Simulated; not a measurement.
# Calculations on C2H10N2Si

**1. Relaxation**

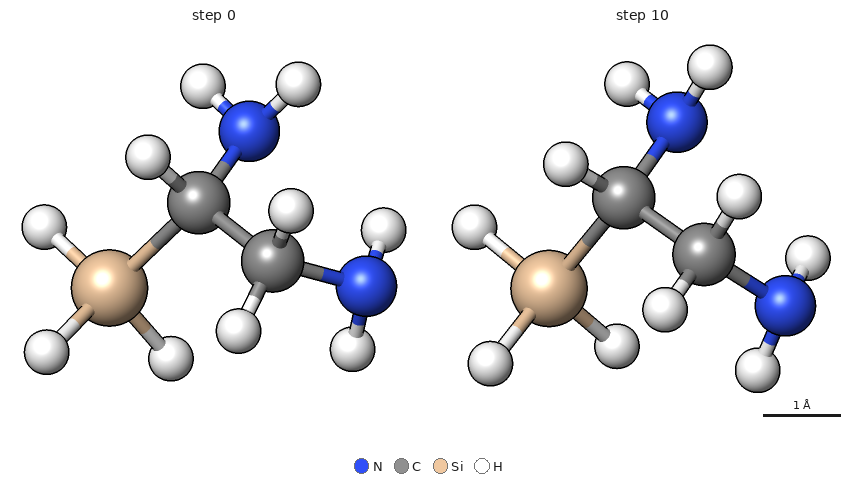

The structure of C₂H₁₀N₂Si before (left) and after (right) a relaxation, at one scale.

A ball-and-stick model, seen at a tilt.

The run was meant to prepare an end point of a later path (torsion) calculation, from a guessed geometry; whether the relaxed structure still is that end point isn't judged here.

Computed with RKS PBE-D4/def2-SVP. (no spin polarisation; force threshold 0.015 eV/Å; at most 40 steps)

Describe what moved and what it gained.

Answer. Over 8 accepted moves (10 points after the start) the energy falls by 50.3 kJ/mol. The largest force component goes from 3 to 0.0069 eV/Å. The line search rejected the trial steps at points 3, 6 of the run, counted from 0. The forces were under the threshold at step 7 (counted from 0), but the run went on from there. The atom that moves furthest after the best rigid fit is an H atom (0.43 Å). By element the largest moves are H 0.43 Å, N 0.30 Å, Si 0.16 Å, C 0.12 Å. Near-neighbour distances that change, for instance: H–N 1.096 → 1.028 Å, H–Si 1.446 → 1.508 Å, C–N 1.408 → 1.469 Å, H–N 0.989 → 1.027 Å. Among the angles between lasting bonds that change: N–C–H 106.4° → 114.3°, H–N–H 99.9° → 105.5°, C–C–H 114.5° → 109.7°. Among other motions, groups turn about C–C by about 20°. The run took 22 s on 2 threads of Intel(R) Xeon(R) Platinum 8488C (Sapphire Rapids), on a shared host, peak memory 0.19 GiB.

**2. Relaxation**

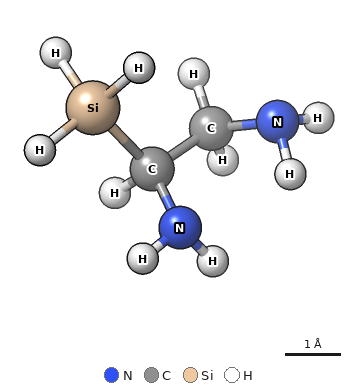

This is the input geometry for a relaxation of C₂H₁₀N₂Si. The picture is a ball-and-stick view, seen at a tilt.

The run was meant to prepare an end point of a later path (torsion) calculation, from a guessed geometry; whether the relaxed structure still is that end point isn't judged here.

Computed with RKS PBE-D4/def2-SVP.

Input
```yaml
crystal:
  periodic: [false, false, false]
  atoms:
    - { symbol: "N", position_ang: [-1.2223, -0.1159, 1.6154] }
    - { symbol: C, position_ang: [0.1659, -0.1358, 1.3185] }
    - { symbol: C, position_ang: [0.87719, 1.1921, 1.72224] }
    - { symbol: "N", position_ang: [0.09964, 2.33326, 1.44813] }
    - { symbol: Si, position_ang: [1.57062, 1.20952, 3.49093] }
    - { symbol: H, position_ang: [-1.6341, 0.8401, 1.2735] }
    - { symbol: H, position_ang: [-1.691, -0.745, 0.9776] }
    - { symbol: H, position_ang: [0.25892, -0.2594, 0.23531] }
    - { symbol: H, position_ang: [0.64101, -1.07035, 1.74476] }
    - { symbol: H, position_ang: [1.77555, 1.25018, 1.04483] }
    - { symbol: H, position_ang: [-0.28157, 2.32358, 0.47439] }
    - { symbol: H, position_ang: [0.58279, 3.18786, 1.56583] }
    - { symbol: H, position_ang: [2.52892, 0.11611, 3.70599] }
    - { symbol: H, position_ang: [2.20652, 2.47786, 3.76971] }
    - { symbol: H, position_ang: [0.45867, 0.99564, 4.45622] }
basis:
  gaussian: { orbitals: def2-SVP }
hamiltonian:
  xc: pbe
  dispersion: d4
relax:
  f_tol: 0.015
  max_steps: 40
output:
  orbitals: {}
```

Launched with:
```bash
dft run input.yaml --threads 2 --pin off --max-ram 3072MiB --backend cpu --events-out ev --progress --plain --runs-dir out
```

What does the optimiser find from here?

Answer. After 11 geometry steps the energy has fallen by 72.1 kJ/mol. The largest force component goes from 2.9 to 0.01 eV/Å. The largest moves after the best rigid fit, 0.82 Å, are those of H7 and H13. By element the largest moves are H 0.82 Å, N 0.51 Å, Si 0.32 Å, C 0.25 Å. Among the contacts that change: Si5–H14 1.446 → 1.514 Å, N1–H6 1.096 → 1.030 Å, C3–N4 1.408 → 1.472 Å, N4–H12 0.989 → 1.028 Å. Among the angles between lasting bonds that change: N1–C2–H8 107.0° → 115.0°, N4–C3–H10 106.4° → 114.1°, H6–N1–H7 99.9° → 107.5°. Among other motions, groups turn about C2–C3 by about 30°, C3–Si5 by about 20°.

The structure at the end:

```xyz
15

N    -0.8945   -0.2602    1.9831
C     0.2399   -0.0456    1.0943
C     0.9570    1.2355    1.5355
N     0.0935    2.3898    1.2397
Si    1.2660    1.1324    3.4328
H    -1.4963    0.5742    1.9303
H    -1.4597   -1.0676    1.6966
H    -0.0206    0.0417    0.0037
H     0.9416   -0.9039    1.1775
H     1.9601    1.2737    1.0358
H     0.0845    2.5669    0.2248
H     0.4632    3.2489    1.6660
H     1.7931   -0.2263    3.8004
H     2.3411    2.1460    3.7625
H     0.0679    1.4944    4.2603
```

The end point in the same view:

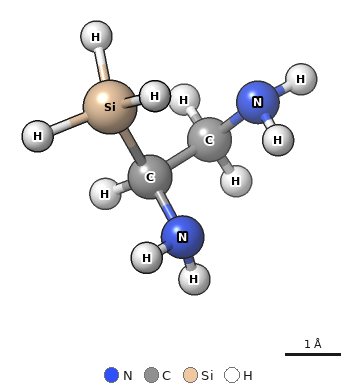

**3. Path**

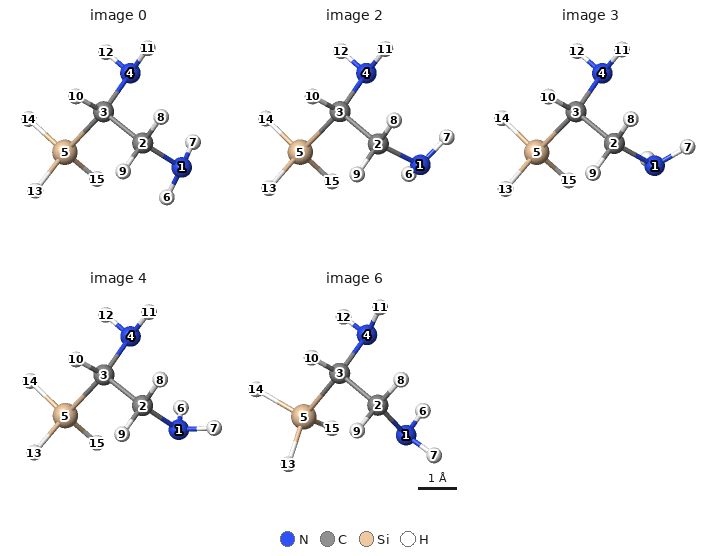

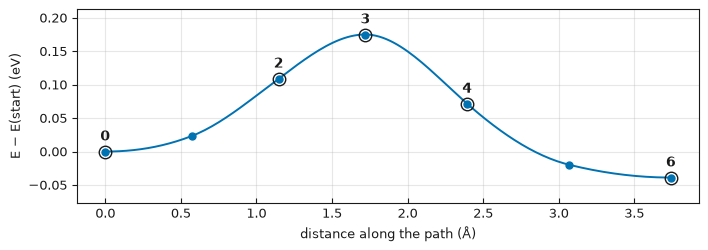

A search for the minimum-energy path of C2H10N2Si by the nudged elastic band. Images are numbered from 0 (start) to 6 (end). The picture is a ball-and-stick view, seen from a free direction.

All numbers below come from RKS PBE-D4/def2-SVP.

Input file:
```yaml
crystal:
  periodic: [false, false, false]
  atoms:
    - { symbol: "N", position_ang: [-1.222619, 0.17846, 1.573458] }
    - { symbol: C, position_ang: [0.150592, -0.228331, 1.315183] }
    - { symbol: C, position_ang: [0.542412, -0.406111, -0.173541] }
    - { symbol: "N", position_ang: [-0.360373, -1.395686, -0.77552] }
    - { symbol: Si, position_ang: [0.418396, 1.231024, -1.157363] }
    - { symbol: H, position_ang: [-1.353621, 1.166118, 1.319895] }
    - { symbol: H, position_ang: [-1.829056, -0.353215, 0.931233] }
    - { symbol: H, position_ang: [0.32634, -1.210045, 1.819307] }
    - { symbol: H, position_ang: [0.849369, 0.484182, 1.803867] }
    - { symbol: H, position_ang: [1.629101, -0.694171, -0.200976] }
    - { symbol: H, position_ang: [-0.215166, -2.316515, -0.335924] }
    - { symbol: H, position_ang: [-0.158702, -1.526089, -1.774335] }
    - { symbol: H, position_ang: [1.383843, 2.237005, -0.585977] }
    - { symbol: H, position_ang: [0.785897, 0.966705, -2.595571] }
    - { symbol: H, position_ang: [-0.967913, 1.81597, -1.134436] }
basis:
  gaussian: { orbitals: def2-SVP }
hamiltonian:
  xc: pbe
  dispersion: d4
neb:
  order_check: false
  images: 5
  f_tol: 0.03
  max_iterations: 60
  initial_path: idpp
  final_atoms:
    - { symbol: "N", position_ang: [-1.08248827, 0.51799011, 1.28999608] }
    - { symbol: C, position_ang: [0.17413679, -0.21810877, 1.24685465] }
    - { symbol: C, position_ang: [0.54534213, -0.44405189, -0.22325301] }
    - { symbol: "N", position_ang: [-0.40708194, -1.39834687, -0.81309938] }
    - { symbol: Si, position_ang: [0.42076747, 1.24181579, -1.14410153] }
    - { symbol: H, position_ang: [-1.78668142, -0.03381796, 0.77917995] }
    - { symbol: H, position_ang: [-1.4231454, 0.64075166, 2.25033714] }
    - { symbol: H, position_ang: [0.16162152, -1.21121745, 1.774647] }
    - { symbol: H, position_ang: [0.97102375, 0.38284803, 1.73639338] }
    - { symbol: H, position_ang: [1.61587317, -0.77395928, -0.27485821] }
    - { symbol: H, position_ang: [-0.21093299, -2.34726668, -0.46303883] }
    - { symbol: H, position_ang: [-0.29472992, -1.45236274, -1.83332972] }
    - { symbol: H, position_ang: [1.0683045, 2.32732572, -0.33087008] }
    - { symbol: H, position_ang: [1.20565521, 1.10294532, -2.43121342] }
    - { symbol: H, position_ang: [-0.97916461, 1.61475602, -1.53434403] }
```

Run as
```bash
dft run input.yaml --threads 2 --pin off --max-ram 3072MiB --backend cpu --events-out ev --progress --plain --runs-dir out
```

Describe the mechanism and the energy profile.

The motion is a rotation about the N1–C2 bond by about 130°. No bond forms or breaks between the ends. Among the angles between lasting bonds that change up to the highest image: C2–N1–H7 107.5° → 109.5°, C3–C2–H9 109.7° → 107.7°. The energy climbs by 0.175 eV to image 3 and then falls by 0.214 eV, so the end point sits at −0.039 eV. The band is converged. At the top, the vibrational analysis gives one imaginary mode (342i cm⁻¹), as a transition state must have.

The run took 88 s on 2 threads of Intel(R) Xeon(R) Platinum 8488C (Sapphire Rapids), with other jobs on the host, peak memory 0.19 GiB.
